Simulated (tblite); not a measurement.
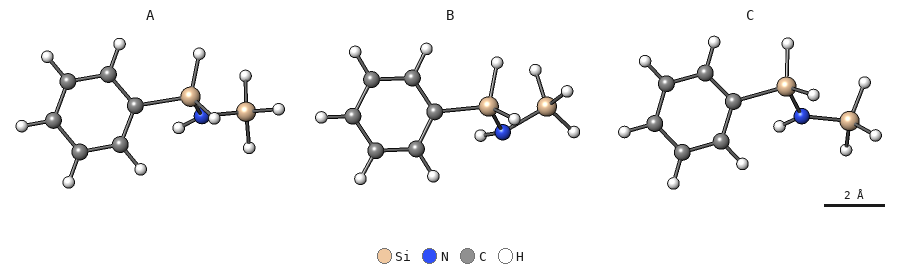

3 geometries from one relaxation of C$_{6}$H$_{11}$NSi$_{2}$, in shuffled order. A ball-and-stick model, seen from a free direction.

Theory: GFN2-xTB geometry optimisation, gas phase in tblite 0.8.0. 

Put them in the order of the run, from the start to the converged end.

Answer. B, A, C. They are steps 0, 100, 176, at +12.7 kcal/mol, +0.43 kcal/mol relative to the last. After 176 geometry steps the energy has fallen by 12.7 kcal/mol. The atom that moves furthest after the best rigid fit is an H atom (1.50 Å). By element the largest moves are H 1.50 Å, Si 0.67 Å, N 0.55 Å, C 0.36 Å. Near-neighbour distances that change, for instance: N–Si 1.804 → 1.731 Å, N–Si 1.782 → 1.731 Å, H–Si 1.494 → 1.462 Å, C–Si 1.854 → 1.885 Å. Among the angles between lasting bonds that change: Si–N–Si 105.1° → 127.8°, N–Si–H 113.6° → 105.5°, N–Si–C 112.6° → 106.8°. Cost: 1.7 s on 1 thread of Arm Neoverse V1 (shared host).
